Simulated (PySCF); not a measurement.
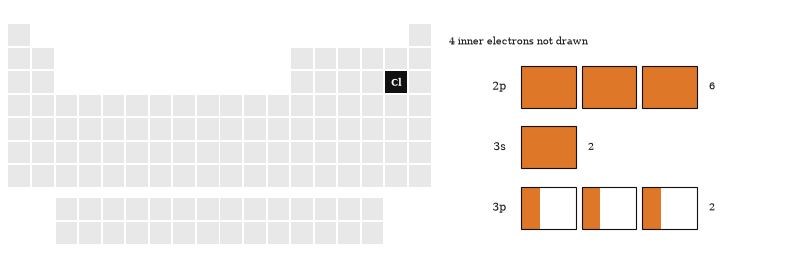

Fig. 1: Left, the place of chlorine in the periodic table; right, the outer shells of the nominal configuration: a box for each of the 2l + 1 orbitals, shaded by the share of the shell that is filled, with the electron count at the right.

Cl³⁺: atomic calculation

- system: Cl³⁺, configuration 1s2 2s2 2p6 3s2 3p2, multiplicity 3.
- method: unrestricted PBE0, aug-cc-pwCVTZ, non-relativistic, point nucleus (PySCF)

## Key numbers

```
      quantity                      value
       outcome                  converged
  total energy        −457.197403 hartree
kinetic energy         456.515963 hartree
          ⟨S²⟩                      2.004
          ⟨L²⟩                       2.01
SCF iterations                          5
      hardware  1 CPU thread, shared host
      CPU time   0.86 s (integrals apart)
```

## Input file
```python
from pyscf import gto, scf, dft, mp, cc
import basis_set_exchange as bse
mol = gto.M(atom="Cl 0 0 0", charge=3, spin=2, symmetry="D2h",
            basis=gto.basis.parse(bse.get_basis("aug-cc-pwCVTZ", elements=["Cl"], fmt="nwchem")))
mf = dft.UKS(mol, xc="PBE0")
mf.irrep_nelec = {'Ag': (3, 3), 'B1u': (2, 1), 'B2u': (2, 1), 'B3u': (1, 1)}
mf.kernel()
```

The script is an equivalent of what the driver set up; the driver started from orbitals of its own, so the log can be shorter than this script's would be, and it computed the properties (radii, ⟨L²⟩, response) afterwards. It held the occupations shell by shell, which the script's counts by irreducible representation don't always enforce.

## The program's output (extracts)
```
damping factor = 0
level_shift factor = 0
DIIS = <class 'pyscf.scf.diis.CDIIS'>
diis_start_cycle = 1
diis_space = 10
diis_damp = 0
SCF conv_tol = 1e-09
SCF conv_tol_grad = None
number electrons alpha = 8  beta = 6
XC functionals = PBE0
    C. Adamo and V. Barone.,  J. Chem. Phys. 110, 6158 (1999)
    M. Ernzerhof and G. E. Scuseria.,  J. Chem. Phys. 110, 5029 (1999)
cycle= 1 E= -457.197278954576  delta_E= -0.00662  |g|= 0.015  |ddm|= 0.165
cycle= 2 E= -457.197396711092  delta_E= -0.000118  |g|= 0.00332  |ddm|= 0.0127
cycle= 3 E= -457.197403315428  delta_E= -6.6e-06  |g|= 0.000811  |ddm|= 0.00313
cycle= 4 E= -457.197403495973  delta_E= -1.81e-07  |g|= 7.09e-05  |ddm|= 0.000584
cycle= 5 E= -457.197403496753  delta_E= -7.8e-10  |g|= 3.69e-06  |ddm|= 4.7e-05
converged SCF energy = -457.197403496753  <S^2> = 2.0040335  2S+1 = 3.0026878
```

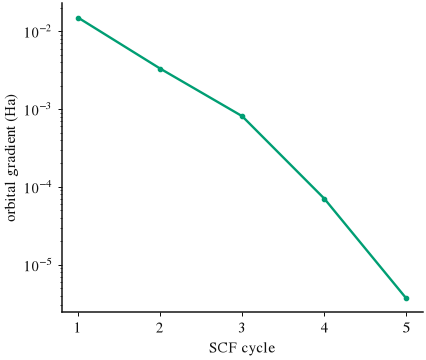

Fig. 2: Convergence: orbital gradient against the SCF cycle. The residual falls at every step. It goes from 0.015 to 3.7×10⁻⁶ in 5 steps.

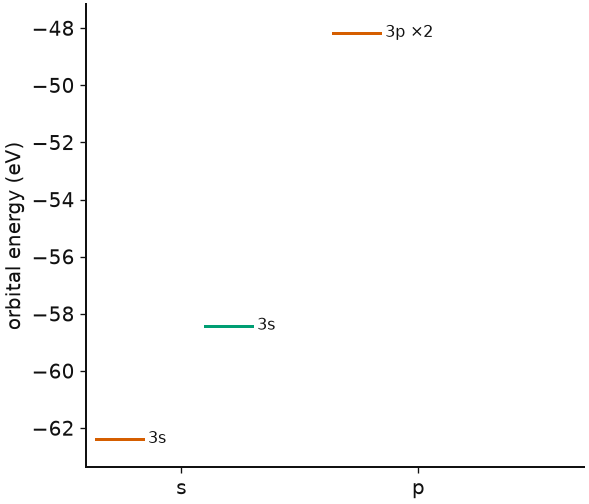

Fig. 3: Orbital energies of the mean field, from the top down to −62.4 eV, by angular momentum, α spin at the left of each column and β at the right; ×n counts the orbitals under one label. The highest filled orbital is 3p α at −48.2 eV, the lowest empty one p α at −44.2 eV.
